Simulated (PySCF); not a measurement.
Run report: RaNH$_{3}$F$_{3}$ (charge −1), single-point calculation

RaNH$_{3}$F$_{3}$ (Ra(F)3(NH3)-), charge −1, computed with RKS PBE0, Ra CRENBL with ECP78, F def2-SVP, N def2-SVP, H def2-SVP; non-relativistic Hamiltonian with a scalar-relativistic core potential; density fitting (PySCF 2.14.0).

It belongs to a series of runs on one base structure; here: finer grid at the relaxed geometry.

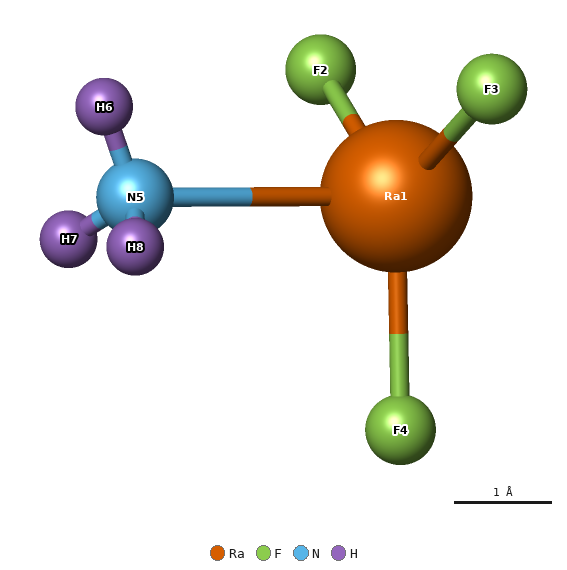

**Figure 1.** The structure (ball-and-stick view, seen at a tilt; atoms are numbered from 1 in the order of the input). Sticks mark near contacts. Bond lengths as drawn: F–Ra 2.44 Å, H–N 1.02 Å and N–Ra 3.00 Å.

Input file:
```python
mol = gto.M(atom='''
Ra     0.18827    -0.18827     0.18827
F      1.23754     1.74434     1.23754
F     -1.74434    -1.23754     1.23754
F      1.23754    -1.23754    -1.74434
N     -1.54303     1.54303    -1.54303
H     -2.14522     2.14522    -0.98449
H     -0.98449     2.14522    -2.14522
H     -2.14522     0.98449    -2.14522''',
    basis={'Ra': 'CRENBL', 'F': 'def2-SVP', 'N': 'def2-SVP', 'H': 'def2-SVP'},
    ecp={'Ra': 'CRENBL'},
    charge=-1, spin=0)
mf = dft.RKS(mol, xc='PBE0')
mf.grids.atom_grid = (75, 302)  # f atoms: at least (60, 302), unpruned
mf = mf.density_fit()  # Ra AutoAux, F def2-universal-JKFIT, N def2-universal-JKFIT, H def2-universal-JKFIT
mf.conv_tol = 1e-09; mf.max_cycle = 55
mf.kernel(dm0)
```

The script is an equivalent of the set-up of the self-consistent field. The run itself was carried out by a driver, which started from the orbitals of the step before it where there was one and computed the further properties.

Machine: 2 threads of Arm Neoverse V1, 24 GiB of memory available, shared host.

Launched with:
```bash
OMP_NUM_THREADS=2 python <driver script>
```

The program's output:
```
init E= -379.766736908665
  HOMO = -0.09053243795935  LUMO = 0.0935380505315671  gap/eV = 5.00881
cycle= 1 E= -379.766739821134  delta_E= -2.91e-06  |g|= 0.000592  |ddm|= 0.00456
  HOMO = -0.0904176616563762  LUMO = 0.0935338361567837  gap/eV = 5.00558
cycle= 2 E= -379.766739807703  delta_E= 1.34e-08  |g|= 0.000682  |ddm|= 0.00352
  HOMO = -0.0905003427389315  LUMO = 0.0935336379875622  gap/eV = 5.00782
cycle= 3 E= -379.766739881381  delta_E= -7.37e-08  |g|= 0.000158  |ddm|= 0.00173
  HOMO = -0.0904873117933066  LUMO = 0.0935333341172147  gap/eV = 5.00746
cycle= 4 E= -379.766739885759  delta_E= -4.38e-09  |g|= 1.45e-05  |ddm|= 0.000506
  HOMO = -0.0904871449431013  LUMO = 0.0935328321608182  gap/eV = 5.00744
cycle= 5 E= -379.766739885792  delta_E= -3.29e-11  |g|= 9.28e-06  |ddm|= 4.06e-05
  HOMO = -0.0904868141713618  LUMO = 0.0935333071426037  gap/eV = 5.00744
Extra cycle  E= -379.766739885778  delta_E= 1.4e-11  |g|= 1.21e-05  |ddm|= 2.56e-05
converged SCF energy = -379.766739885778
```

Key numbers:

```csv
quantity,value
outcome,converged
total energy,−379.766740 hartree
HOMO,−2.46 eV
LUMO,2.55 eV
largest force (length of the vector),0.059 eV/Å
wall time,15 s (CPU time 30 s)
peak memory,1.2 GiB
```
